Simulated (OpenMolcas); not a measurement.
# BHOF2 (difluorohydroxyborane) at O3LYP/ANO-XS-VDZP (DKH2)

What is the vertical electron affinity of BHOF2 (difluorohydroxyborane) at O3LYP/ANO-XS-VDZP (DKH2)? 

The calculation is run with OpenMolcas 26.06.

### Step 1. The structure to begin with

BHOF2: 5 atoms, total charge 0, spin state singlet. SMILES: `OB(F)F`. The coordinates come from a GFN2-xTB relaxation.

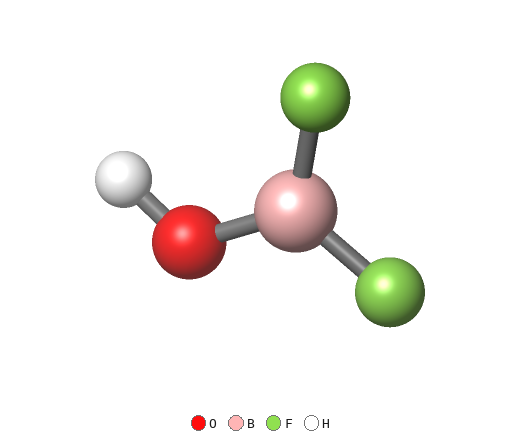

Viewed from a chosen angle; oxygen red, boron pink, fluorine green, hydrogen white.

### Step 2. Energy and forces at O3LYP/ANO-XS-VDZP (DKH2)

Contents of struct.xyz:

```xyz
5

O      0.031910     0.983470     0.158720
B      0.104930    -0.333240     0.136890
F      0.724520    -0.991730     1.090370
F     -0.428080    -1.073520    -0.827330
H     -0.433280     1.415020    -0.558650
```

Contents of job.inp:

```
* BF2HO Kohn-Sham DFT

&GATEWAY
  Coord=struct.xyz
  Basis=ANO-XS-VDZP
  Group=NoSym

&SEWARD
  Relativistic=R02E00
  GridInput
  Grid=UltraFine
  End of Grid

&SCF
  KSDFT=O3LYP
  PrOrbitals=1 1

&ALASKA
```

Started as:

```
$ export MOLCAS_MEM=1860
$ pymolcas job.inp > job.log
```

What it wrote:

```text
--- Start Module: gateway ---
[...]
--- Stop Module: gateway /rc=_RC_ALL_IS_WELL_ ---
[...]
      Basis functions           61
[...]
--- Start Module: scf ---
[...]
       Convergence after  13 Iterations
[...]
::    Total KS-DFT energy                            -300.6525474746
[...]
      Total spin, S                                     0.0000000000
[...]
      Total electronic charge=   32.000000
      Total            charge=   -0.000000
[...]
      Dipole Moment (debye):
      Origin of the operator (angstrom)=    0.1039   -0.3901    0.1285
                   X= -8.8451E-01               Y=  1.6160E+00               Z= -1.2753E+00           Total=  2.2406E+00
      Quadrupole Moment (debye*angstrom):
[...]
--- Stop Module: scf /rc=_RC_ALL_IS_WELL_ ---
[...]
--- Start Module: alaska ---
[...]
 *              Molecular gradients               *
 **************************************************
  Irreducible representation: a
 ------------------------------------------------------------------------------------------
                              X                       Y                       Z
 ------------------------------------------------------------------------------------------
  O1               -2.77012016211331E-03   -4.17127663555021E-02   -9.28255129390010E-03
  B2                4.05985173874990E-03    1.57750992383828E-02    8.61030961283726E-03
  F3               -1.52248553796674E-02    9.86015834389242E-03   -2.41442033058501E-02
  F4                1.21219468635436E-02    1.17501889062446E-02    2.12543895355637E-02
  H5                1.81317693953664E-03    4.32731986705281E-03    3.56205545141597E-03
 ------------------------------------------------------------------------------------------
--- Stop Module: alaska /rc=_RC_ALL_IS_WELL_ ---
[...]
```

Run time: 15 s. Hardware: 1 thread of Arm Neoverse V1, shared host; peak memory 0.4 GiB.

### Step 3. The doublet anion, same level

struct.xyz is that of step 2.

Contents of job.inp:

```
* BF2HO Kohn-Sham DFT
&GATEWAY
COORD=struct.xyz
BASIS=ANO-XS-VDZP
GROUP=NoSym
&SEWARD
RELATIVISTIC=R02E00
GRIDINPUT
Grid=UltraFine
End of Grid
&SCF
UHF
CHARGE=-1
SPIN=2
KSDFT=O3LYP
PRORBITALS=1 1
&ALASKA
```

Started as:

```
$ export MOLCAS_MEM=1860
$ pymolcas job.inp > job.log
```

What it wrote:

```text
--- Start Module: gateway ---
[...]
--- Stop Module: gateway /rc=_RC_ALL_IS_WELL_ ---
[...]
      Basis functions           61
[...]
--- Start Module: scf ---
[...]
       Convergence after  18 Iterations
[...]
::    Total KS-DFT energy                            -300.5136856729
[...]
      Total spin, S                                     0.5003217270
[...]
      Total electronic charge=   33.000000
      Total            charge=   -1.000000
[...]
      Dipole Moment (debye):
      Origin of the operator (angstrom)=    0.1039   -0.3901    0.1285
                   X=  1.0587E+00               Y= -4.0076E+00               Z=  1.2913E+00           Total=  4.3415E+00
      Center of Charge (angstrom)
[...]
--- Stop Module: scf /rc=_RC_ALL_IS_WELL_ ---
[...]
--- Start Module: alaska ---
[...]
 *              Molecular gradients               *
 **************************************************
  Irreducible representation: a
 ------------------------------------------------------------------------------------------
                              X                       Y                       Z
 ------------------------------------------------------------------------------------------
  O1               -4.99106023997495E-02    9.99259817295695E-03   -8.08317388654129E-02
  B2                1.35701341123046E-02   -3.81541692967262E-02    1.76508900165050E-02
  F3               -3.19587932878349E-02    4.13292113885095E-02   -4.81346251915138E-02
  F4                1.71097462028289E-02    3.46305284052963E-02    3.22998430744459E-02
  H5                5.11895153723996E-02   -4.77981686700710E-02    7.90156309659534E-02
 ------------------------------------------------------------------------------------------
--- Stop Module: alaska /rc=_RC_ALL_IS_WELL_ ---
[...]
```

It took 27 s on 1 thread of Arm Neoverse V1, shared host; peak memory 0.4 GiB.

### Step 4. Summary of results

At O3LYP/ANO-XS-VDZP (DKH2):

| quantity | value |
| --- | --- |
| singlet BHOF2: total energy | -300.65255 Eh |
| singlet BHOF2: dipole moment | 2.24 D |
| singlet BHOF2: HOMO energy | -9.46 eV |
| singlet BHOF2: LUMO energy | 0.91 eV |
| singlet BHOF2: HOMO–LUMO gap | 10.37 eV |
| singlet BHOF2: largest force on an atom | 2.202 eV/Å |
| doublet anion: total energy | -300.51369 Eh |
| doublet anion: HOMO energy (highest over α and β) | 6.55 eV |
| doublet anion: LUMO energy (lowest over α and β) | 7.61 eV |
| doublet anion: ⟨S²⟩ | 0.751 |
| doublet anion: largest force on an atom | 5.429 eV/Å |
| vertical electron affinity (to the doublet anion) | -3.779 eV |

What this shows: The anion lies 3.78 eV (87 kcal/mol) above the neutral: the electron isn't bound at this level, and such a value depends on the basis. Without diffuse functions anions come out too high. The largest force (singlet BHOF2) is 2.20 eV/Å: the shape isn't a stationary point for this species at this level. The HOMO (doublet anion) lies at positive energy, 6.55 eV; only total energies tell whether the electron is bound.
